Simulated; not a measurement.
## Geometry relaxation, with input and output: H2O (charge +1)

H2O, charge +1, multiplicity 2, computed with r2SCAN/def2-TZVP, UKS.

The geometry was optimised with r2SCAN/def2-TZVP.

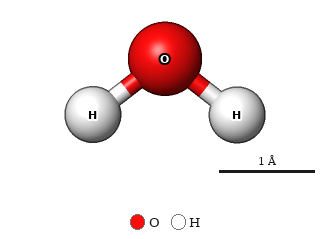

Figure 1. The input geometry (ball-and-stick view, seen on its broad side).

## Key numbers

| quantity | value |
| --- | --- |
| outcome | converged |
| total energy | −75.964875 hartree |
| basis functions | 43 |
| largest force | 0.000 eV/Å |
| ⟨S²⟩ | 0.754 |
| SCF solution under orbital rotations | stable |
| hardware | 1 thread of Arm Neoverse V2, 24 GiB of memory available, shared host |
| wall time | 5.4 s |
| peak memory | 0.097 GiB |

## The input
```yaml
basis:
  gaussian:
    orbitals: def2-TZVP
crystal:
  periodic: [false, false, false]
  atoms:
    - {symbol: O, position_ang: [-0.305381, 0.201990, -0.141843]}
    - {symbol: H, position_ang: [0.467673, 0.547172, 0.315793]}
    - {symbol: H, position_ang: [-0.162292, -0.749162, -0.173949]}
total_charge: 1
magnetization:
  spin_polarized: true
  initial_magnetization: 1
hamiltonian:
  xc: r2scan
relax: {}
```

Launched with:
```bash
dft run job.yaml --threads 1 --pin off --max-ram 3480MiB --events-out events.jsonl --progress --plain --runs-dir runs
```

## What the program printed
```
The last accepted step is kept in runs//last_step.txt (removed where the run ends without a failure and the disk answers)
Functional definition: r2SCAN
  name "r2SCAN"
  parameter k0 = 0.174
  parameter k1 = 0.065
  parameter a1 = 4.9479
  exchange = r2scan_x(k0 = k0, k1 = k1, a1 = a1)
  correlation = r2scan_c
239 factors; their error is unknown
mean field evaluation 1: about -2059.4138 eV, gradient 5.1e1 eV
mean field evaluation 2: about -2056.5188 eV, gradient 5.6e1 eV
mean field evaluation 4: about -2067.0133 eV, gradient 4.3e-1 eV
mean field evaluation 8: about -2067.0054 eV, gradient 3.2e-3 eV
mean field -2067.00544416 eV, -75.9610490064 hartree, gradient 1.2e-5 eV, S^2 0.753831; 0 other end points of the search recorded, 0 dependent functions left out
the calculation of the forces begins
reference -2067.00544778 eV, -75.9610491394 hartree; 5, 4 occupied and 38, 39 virtual orbitals, 239 factors
relax step   1: F+E_penalty+E_count = -2067.00544416 eV  Δ(F+E_penalty+E_count) = +0.000e0 eV  max|allowed force component| = 2.128e0 eV/Å  Δτ_max = 0.0000 Å  (29 SCF iters, accepted)
these checks for a lower state are left out or cut short: starts, cluster_reference, orbital_swaps, neighbouring_geometries, increment
239 factors; their error is unknown
mean field evaluation 16: about -2067.1067 eV, gradient 7.3e-3 eV
mean field -2067.09912953 eV, -75.9644918800 hartree, gradient 1.2e-5 eV, S^2 0.754034; 0 other end points of the search recorded, 0 dependent functions left out
the calculation of the forces begins
reference -2067.09913323 eV, -75.9644920162 hartree; 5, 4 occupied and 38, 39 virtual orbitals, 239 factors
relax step   2: F+E_penalty+E_count = -2067.09912953 eV  Δ(F+E_penalty+E_count) = -9.369e-2 eV  max|allowed force component| = 5.586e-1 eV/Å  Δτ_max = 0.0373 Å  (33 SCF iters, accepted)
these checks for a lower state are left out or cut short: starts, cluster_reference, orbital_swaps, neighbouring_geometries, increment
239 factors; their error is unknown
mean field -2067.10934098 eV, -75.9648671439 hartree, gradient 1.1e-5 eV, S^2 0.754122; 0 other end points of the search recorded, 0 dependent functions left out
the calculation of the forces begins
reference -2067.10934471 eV, -75.9648672810 hartree; 5, 4 occupied and 38, 39 virtual orbitals, 239 factors
relax step   3: F+E_penalty+E_count = -2067.10934098 eV  Δ(F+E_penalty+E_count) = -1.021e-2 eV  max|allowed force component| = 4.012e-2 eV/Å  Δτ_max = 0.0193 Å  (33 SCF iters, accepted)
these checks for a lower state are left out or cut short: starts, cluster_reference, orbital_swaps, neighbouring_geometries, increment
239 factors; their error is unknown
mean field evaluation 32: about -2067.1169 eV, gradient 1.4e-4 eV
mean field -2067.10952791 eV, -75.9648740136 hartree, gradient 1.1e-5 eV, S^2 0.754127; 0 other end points of the search recorded, 0 dependent functions left out
the calculation of the forces begins
reference -2067.10953164 eV, -75.9648741507 hartree; 5, 4 occupied and 38, 39 virtual orbitals, 239 factors
relax step   4: F+E_penalty+E_count = -2067.10952791 eV  Δ(F+E_penalty+E_count) = -1.869e-4 eV  max|allowed force component| = 2.857e-2 eV/Å  Δτ_max = 0.0028 Å  (35 SCF iters, accepted)
these checks for a lower state are left out or cut short: starts, cluster_reference, orbital_swaps, neighbouring_geometries, increment
239 factors; their error is unknown
mean field -2067.10955418 eV, -75.9648749791 hartree, gradient 1.1e-5 eV, S^2 0.754125; 0 other end points of the search recorded, 0 dependent functions left out
the calculation of the forces begins
reference -2067.10955791 eV, -75.9648751160 hartree; 5, 4 occupied and 38, 39 virtual orbitals, 239 factors
relax step   5: F+E_penalty+E_count = -2067.10955418 eV  Δ(F+E_penalty+E_count) = -2.627e-5 eV  max|allowed force component| = 2.662e-5 eV/Å  Δτ_max = 0.0011 Å  (35 SCF iters, accepted)
239 factors; their error is unknown
mean field evaluation 64: about -2067.1096 eV, gradient 1.1e-4 eV
```

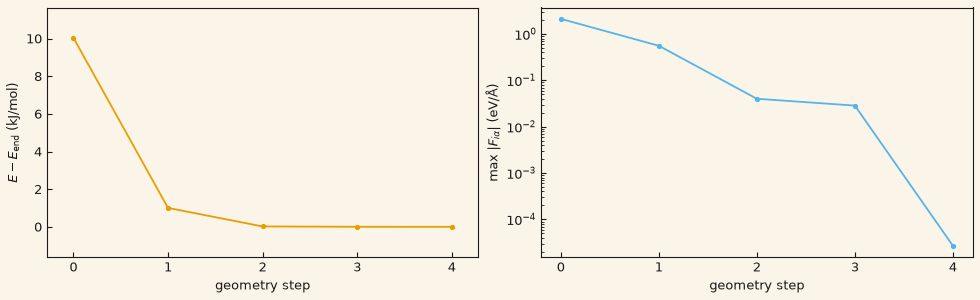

Figure 2. Progress of the relaxation, step by step (the first geometry is step 0 here and step 1 in the log).

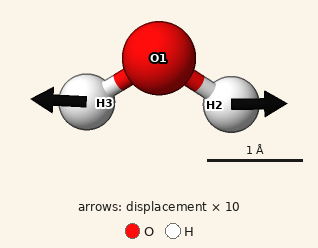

Figure 3. The starting structure with the displacements as black arrows, magnified 10 times (ball-and-stick view, seen at a tilt). The two geometries are laid on each other by the best rigid fit. The largest moves after the best rigid fit, 0.060 Å, are those of H2 and H3. By element the largest moves are H 0.060 Å, O 0.005 Å. Distances before and after: O1–H2 0.962 → 1.006 Å. Among the angles that change: H2–O1–H3 104.5° → 109.4°. After 4 geometry steps the energy has fallen by 10.0 kJ/mol. The largest force component goes from 2.1 to under 0.0001 eV/Å. (Atoms are counted from 1 in the order of the input.)

```
mean field -2067.10955418 eV, -75.9648749791 hartree, gradient 1.1e-5 eV, S^2 0.754125; 1 other end points of the search recorded, 0 dependent functions left out
the calculation of the forces begins
reference -2067.10955791 eV, -75.9648751160 hartree; 5, 4 occupied and 38, 39 virtual orbitals, 239 factors
Total energy: -2067.10955791 eV, -75.9648751160 hartree
Atom 0 at    -0.301409     0.199363    -0.139998 Å, force    -0.000027     0.000018    -0.000012 eV/Å
Atom 1 at     0.490358     0.599254     0.334050 Å, force     0.000021     0.000007     0.000012 eV/Å
Atom 2 at    -0.188949    -0.798616    -0.194051 Å, force     0.000006    -0.000025     0.000000 eV/Å
Dipole moment:     0.356405    -0.235739     0.165543 e Å
```

## Trajectory as extended XYZ (Å, eV, eV/Å), 5 frames, from step=1 to step=5
```
3
Properties=species:S:1:pos:R:3:forces:R:3 step=1 energy=-2067.00544
O    -0.3054    0.2020   -0.1418   -1.4558   0.9629  -0.6762
H     0.4677    0.5472    0.3158    1.5280   1.1650   0.9601
H    -0.1623   -0.7492   -0.1739   -0.0722  -2.1279  -0.2839
3
Properties=species:S:1:pos:R:3:forces:R:3 step=2 energy=-2067.09913
O    -0.3067    0.2029   -0.1424   -0.2741   0.1813  -0.1273
H     0.4837    0.5785    0.3281    0.3645   0.3774   0.2405
H    -0.1771   -0.7813   -0.1856   -0.0904  -0.5586  -0.1132
3
Properties=species:S:1:pos:R:3:forces:R:3 step=3 energy=-2067.10934
O    -0.3037    0.2009   -0.1411    0.0401  -0.0265   0.0186
H     0.4902    0.5958    0.3336   -0.0071   0.0400   0.0008
H    -0.1865   -0.7967   -0.1925   -0.0331  -0.0135  -0.0194
3
Properties=species:S:1:pos:R:3:forces:R:3 step=4 energy=-2067.10953
O    -0.3023    0.1999   -0.1404    0.0286  -0.0189   0.0133
H     0.4905    0.5985    0.3341   -0.0171   0.0037  -0.0088
H    -0.1883   -0.7984   -0.1937   -0.0115   0.0152  -0.0045
3
Properties=species:S:1:pos:R:3:forces:R:3 step=5 energy=-2067.10955
O    -0.3014    0.1994   -0.1400    0.0000   0.0000   0.0000
H     0.4904    0.5993    0.3341    0.0000   0.0000   0.0000
H    -0.1889   -0.7986   -0.1941    0.0000   0.0000   0.0000
```
